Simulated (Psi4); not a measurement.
**WSCl2F2: geometry relaxation (part 1 of 2)**

The run: geometry relaxation of WSCl2F2, SMILES [F][W]([F])(=[S])([Cl])[Cl]. Method and program: PBE0/def2-TZVP, RKS, dispersion D4, core potentials def2 (Psi4 1.11).

The geometry comes from this level: own PBE0/def2-TZVP.

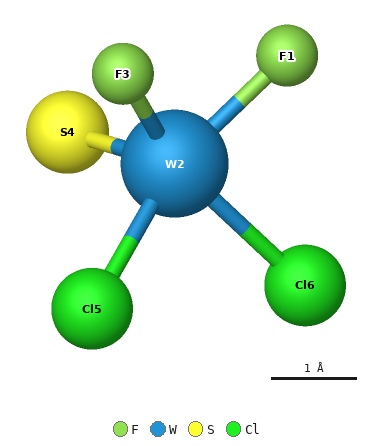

Figure 1. The starting structure (ball-and-stick view, seen at a tilt; atoms are numbered from 1 in the order of the input). Sticks mark near contacts.

**Input file (input.inp)**
```
memory 3300 MB

molecule molecule1 {
  0 1
  F     -0.177180    -0.938010     1.626120
  W     -0.008790    -0.028680     0.016540
  F      1.780400    -0.488620     0.195810
  S     -0.783230    -1.304890    -1.442810
  Cl     0.743400     1.776330    -1.144570
  Cl    -1.793690     1.198230     0.709010
  symmetry c1
}

set basis def2-TZVP
set scf_type df
set geom_maxiter 50
set max_force_g_convergence 0.0002

e, wfn = optimize("pbe0-d4", return_wfn=True)
```

Hardware: 2 threads of Intel Xeon (Granite Rapids), 64 GiB of memory available, shared host.

Launch command:
```bash
psi4 -i input.inp -o input.out -n 2
```

**Output**
```
Psi4 1.11 release

gradient() will perform analytic gradient computation.

   => Loading Basis Set <=

    Name: DEF2-TZVP
    Role: ORBITAL
    Keyword: BASIS

    !!!  WARNING: ECP capability is in beta. Please check occupations closely.  !!!

   => PBE0-D4(BJ,EEQ)ATM: Empirical Dispersion <=

        a1 =       0.400856
        a2 =       5.029288
       alp =      16.000000
        s6 =       1.000000
        s8 =       1.200655
        s9 =       1.000000
        ga =       3.000000
        gc =       2.000000
        wf =       6.000000

         ---------------------------------------------------------
                                   SCF
                              RKS Reference
                        2 Threads,   3147 MiB Core
         ---------------------------------------------------------

  ==> Geometry <==

    Molecular point group: c1
    Full point group: C1

    Geometry (in Angstrom), charge = 0, multiplicity = 1:

       Center              X                  Y                   Z               Mass
    ------------   -----------------  -----------------  -----------------  -----------------
         F           -0.075508033311    -1.030388619000     1.699313757763    18.998403162730
         W            0.092881966689    -0.121058619000     0.089733757763   183.950930920000
         F            1.882071966689    -0.580998619000     0.269003757763    18.998403162730
         S           -0.681558033311    -1.397268619000    -1.369616242237    31.972071174400
         CL           0.845071966689     1.683951381000    -1.071376242237    34.968852682000
         CL          -1.692018033311     1.105851381000     0.782203757763    34.968852682000

  Running in c1 symmetry.

  Rotational constants: A =      0.04372  B =      0.04362  C =      0.03575 [cm^-1]
  Rotational constants: A =   1310.74863  B =   1307.54556  C =   1071.88576 [MHz]
  Nuclear repulsion =  534.261311652384961

  Charge       = 0
  Multiplicity = 1
  Electrons    = 82
  Nalpha       = 41
  Nbeta        = 41

  ==> Algorithm <==

  SCF Algorithm Type is DF.
  DIIS enabled.
  MOM disabled.
  Fractional occupation disabled.
  Guess Type is SAD.
  Energy threshold   = 1.00e-08
  Density threshold  = 1.00e-08
  Integral threshold = 1.00e-12

  ==> Primary Basis <==

  Basis Set: DEF2-TZVP
    Blend: DEF2-TZVP
    Number of shells: 75
    Number of basis functions: 213
    Number of Cartesian functions: 244
    Spherical Harmonics?: true
    Max angular momentum: 3

  Core potential: DEF2-TZVP
    Number of shells: 4
    Number of ECP primitives: 10
    Number of ECP core electrons: 60
    Max angular momentum: 3

  ==> DFT Potential <==

   => LibXC <=

    Version 7.1.2

   => Composite Functional: PBE0-D4BJEEQATM <=

    PBE0-d4bjeeqatm Hyb-GGA Exchange-Correlation Functional

    Deriv               =              1
    GGA                 =           TRUE
    Meta                =          FALSE

    Exchange Hybrid     =           TRUE
    MP2 Hybrid          =          FALSE

   => Exchange Functionals <=

    0.7500   Perdew, Burke & Ernzerhof

   => Exact (HF) Exchange <=

    0.2500               HF

   => Correlation Functionals <=

    1.0000   Perdew, Burke & Ernzerhof

   => LibXC Density Thresholds  <==

    XC_HYB_GGA_XC_PBEH:  1.00E-15

   => Molecular Quadrature <=

    Radial Scheme          =       TREUTLER
    Pruning Scheme         =           NONE
    Nuclear Scheme         =       TREUTLER

    Blocking Scheme        =         OCTREE
    BS radius alpha        =              1
    Pruning alpha          =              1
    Radial Points          =             75
    Spherical Points       =            302
    Total Points           =         129474
    Total Blocks           =           1083
    Max Points             =            256
    Max Functions          =            190
    Weights Tolerance      =       1.00E-15

   => Loading Basis Set <=

    Name: (DEF2-TZVP AUX)
    Role: JKFIT
    Keyword: DF_BASIS_SCF

  ==> Integral Setup <==

  DFHelper Memory: AOs need 0.255 GiB; user supplied 1.801 GiB.
  SCF_SUBTYPE=INCORE selected. In-core MEM_DF algorithm will be used.
  Using in-core AOs.

  ==> MemDFJK: Density-Fitted J/K Matrices <==

    J tasked:                   Yes
    K tasked:                   Yes
    wK tasked:                   No
    Memory [MiB]:              1843
    Algorithm:                 Core
    Schwarz Cutoff:           1E-12
    Mask sparsity (%):       8.5830
    Fitting Condition:        1E-10

   => Auxiliary Basis Set <=

  Basis Set: (DEF2-TZVP AUX)
    Blend: DEF2-UNIVERSAL-JKFIT
    Number of shells: 209
    Number of basis functions: 765
    Number of Cartesian functions: 992
    Spherical Harmonics?: true
    Max angular momentum: 6

  Cached 100.0% of DFT collocation blocks in 0.504 [GiB].

  Minimum eigenvalue in the overlap matrix is 2.9877820511E-03.
  Reciprocal condition number of the overlap matrix is 6.0266971383E-04.
    Using symmetric orthogonalization.

  ==> Pre-Iterations <==

  SCF Guess: Superposition of Atomic Densities via on-the-fly atomic UHF (no occupation information).

   -------------------------
    Irrep   Nso     Nmo
   -------------------------
     A        213     213
   -------------------------
    Total     213     213
   -------------------------

  ==> Iterations <==

                           Total Energy        Delta E     RMS |[F,P]|

   @DF-RKS iter SAD: -1584.35880646468922   -1.58436e+03   0.00000e+00
   @DF-RKS iter   1: -1584.56259819162960   -2.03792e-01   5.57041e-03 DIIS/ADIIS
   @DF-RKS iter   2: -1578.02105713886408    6.54154e+00   1.85559e-02 DIIS/ADIIS
   @DF-RKS iter   3: -1585.01517468336033   -6.99412e+00   2.75386e-03 DIIS/ADIIS
   @DF-RKS iter   4: -1585.00359260505297    1.15821e-02   2.38104e-03 DIIS/ADIIS
   @DF-RKS iter   5: -1585.12112408164830   -1.17531e-01   3.07140e-04 DIIS/ADIIS
   @DF-RKS iter   6: -1585.12211959854221   -9.95517e-04   2.10640e-04 DIIS/ADIIS
   @DF-RKS iter   7: -1585.12300776119537   -8.88163e-04   5.85317e-05 DIIS
   @DF-RKS iter   8: -1585.12305626384591   -4.85027e-05   2.47822e-05 DIIS
   @DF-RKS iter   9: -1585.12306793450898   -1.16707e-05   4.36349e-06 DIIS
   @DF-RKS iter  10: -1585.12306834070023   -4.06191e-07   1.84589e-06 DIIS
   @DF-RKS iter  11: -1585.12306842483895   -8.41387e-08   7.25218e-07 DIIS
   @DF-RKS iter  12: -1585.12306843719102   -1.23521e-08   2.76053e-07 DIIS
   @DF-RKS iter  13: -1585.12306843931219   -2.12117e-09   6.13052e-08 DIIS
   @DF-RKS iter  14: -1585.12306843939609   -8.39009e-11   2.27507e-08 DIIS
   @DF-RKS iter  15: -1585.12306843940655   -1.04592e-11   3.00709e-09 DIIS
  Energy and wave function converged.

  ==> Post-Iterations <==

   Electrons on quadrature grid:
      Ntotal   =   82.0000120820 ; deviation = 1.208e-05

    Orbital Energies [Eh]
    ---------------------

    Doubly Occupied:

       1A   -101.728644     2A   -101.728448     3A    -89.074652
       4A    -24.794069     5A    -24.794053     6A     -9.555854
       7A     -9.555661     8A     -8.055446     9A     -7.286303
      10A     -7.286113    11A     -7.283343    12A     -7.283192
      13A     -7.283147    14A     -7.283000    15A     -5.987906
      16A     -5.987873    17A     -5.987827    18A     -3.157858
      19A     -1.796831    20A     -1.794929    21A     -1.786005
      22A     -1.221752    23A     -1.217295    24A     -0.868334
      25A     -0.858209    26A     -0.752044    27A     -0.540521
      28A     -0.530959    29A     -0.521844    30A     -0.503260
      31A     -0.494856    32A     -0.452915    33A     -0.441548
      34A     -0.414415    35A     -0.411919    36A     -0.395627
      37A     -0.389470    38A     -0.387155    39A     -0.348896
      40A     -0.338272    41A     -0.333615

    Virtual:

      42A     -0.156042    43A     -0.128620    44A     -0.127666
      45A     -0.086066    46A     -0.012841    47A      0.016473
      48A      0.098844    49A      0.115430    50A      0.115652
      51A      0.156364    52A      0.181041    53A      0.187028
      54A      0.189819    55A      0.244166    56A      0.246683
      57A      0.260999    58A      0.263596    59A      0.275677
      60A      0.298886    61A      0.310056    62A      0.321850
      63A      0.333677    64A      0.337466    65A      0.339332
      66A      0.358217    67A      0.370907    68A      0.374771
      69A      0.392260    70A      0.406526    71A      0.425009
      72A      0.435619    73A      0.443472    74A      0.479786
      75A      0.508245    76A      0.518765    77A      0.531053
      78A      0.596928    79A      0.613387    80A      0.637837
      81A      0.656126    82A      0.686305    83A      0.692764
      84A      0.739657    85A      0.742285    86A      0.753670
      87A      0.769679    88A      0.793855    89A      0.810867
      90A      0.934875    91A      0.943282    92A      0.957322
      93A      0.994367    94A      1.008170    95A      1.013521
      96A      1.021943    97A      1.041890    98A      1.063627
      99A      1.069403   100A      1.096183   101A      1.101019
     102A      1.140297   103A      1.302993   104A      1.308641
     105A      1.367084   106A      1.485521   107A      1.505338
     108A      1.529345   109A      1.543491   110A      1.564503
     111A      1.574273   112A      1.618226   113A      1.618819
     114A      1.659620   115A      1.684798   116A      1.727185
     117A      1.727900   118A      1.756056   119A      1.759590
     120A      1.764580   121A      1.812717   122A      1.813114
     123A      1.822852   124A      1.837282   125A      1.846786
     126A      1.868209   127A      1.886795   128A      1.897841
     129A      1.937165   130A      1.943534   131A      1.963236
     132A      1.982299   133A      2.016899   134A      2.038415
     135A      2.055723   136A      2.058784   137A      2.062778
     138A      2.065327   139A      2.066236   140A      2.071374
     141A      2.088834   142A      2.104145   143A      2.144419
     144A      2.148821   145A      2.189372   146A      2.240148
     147A      2.242010   148A      2.251996   149A      2.253184
     150A      2.256621   151A      2.282488   152A      2.312551
     153A      2.337842   154A      2.358506   155A      2.467266
     156A      2.467666   157A      2.542841   158A      2.561949
     159A      2.626577   160A      2.716708   161A      2.892175
     162A      3.062570   163A      3.297238   164A      3.334144
     165A      3.352474   166A      3.416786   167A      3.622876
     168A      3.713137   169A      3.962531   170A      4.077302
     171A      6.833104   172A      6.835749   173A      6.846201
     174A      6.851812   175A      6.853827   176A      6.854473
     177A      6.855045   178A      6.855835   179A      6.859438
     180A      6.872393   181A      6.878659   182A      6.896037
     183A      6.908281   184A      6.920259   185A      8.259437
     186A      8.273379   187A      8.284589   188A      8.287751
     189A      8.361775   190A      8.428416   191A      8.446143
     192A      8.535593   193A      8.720928   194A      8.785480
     195A      8.863071   196A      8.863746   197A      9.125915
     198A     10.738567   199A     10.744651   200A     10.751069
     201A     10.759481   202A     10.984812   203A     10.986886
     204A     18.557607   205A     24.948078   206A     25.046750
     207A     42.885592   208A     42.926218   209A     43.868349
     210A     56.850596   211A     56.970744   212A     70.061629
     213A    583.180963

    Final Occupation by Irrep:
              A
    DOCC [    41 ]
    NA   [    41 ]
    NB   [    41 ]

  @DF-RKS Final Energy: -1585.12306843940655

   => Energetics <=

    Nuclear Repulsion Energy =            534.2613116523849612
    One-Electron Energy =               -3277.9697734819155812
    Two-Electron Energy =                1241.9370010178836310
    DFT Exchange-Correlation Energy =     -83.3430240852202218
    Empirical Dispersion Energy =          -0.0085835425392297
    VV10 Nonlocal Energy =                  0.0000000000000000
    Total Energy =                      -1585.1230684394065520

Computation Completed

Properties will be evaluated at   0.000000,   0.000000,   0.000000 [a0]

Properties computed using the SCF density matrix

 Multipole Moments:

 ------------------------------------------------------------------------------------
     Multipole            Electronic (a.u.)      Nuclear  (a.u.)        Total (a.u.)
 ------------------------------------------------------------------------------------

 L = 1.  Multiply by 2.5417464519 to convert [e a0] to [Debye]
 Dipole X            :         14.3596719          -14.6332619           -0.2735901
 Dipole Y            :        -16.7752762           16.7676216           -0.0076546
 Dipole Z            :         14.4769661          -14.8507186           -0.3737526
 Magnitude           :                                                    0.4632506

 ------------------------------------------------------------------------------------

	total time  =          8 seconds =       0.13 minutes
```

Timing: the Psi4 run behind this (6 atoms in its input) took 12 s of wall time on 2 threads of Intel Xeon 6975P-C (Granite Rapids). The machine was shared with other jobs.
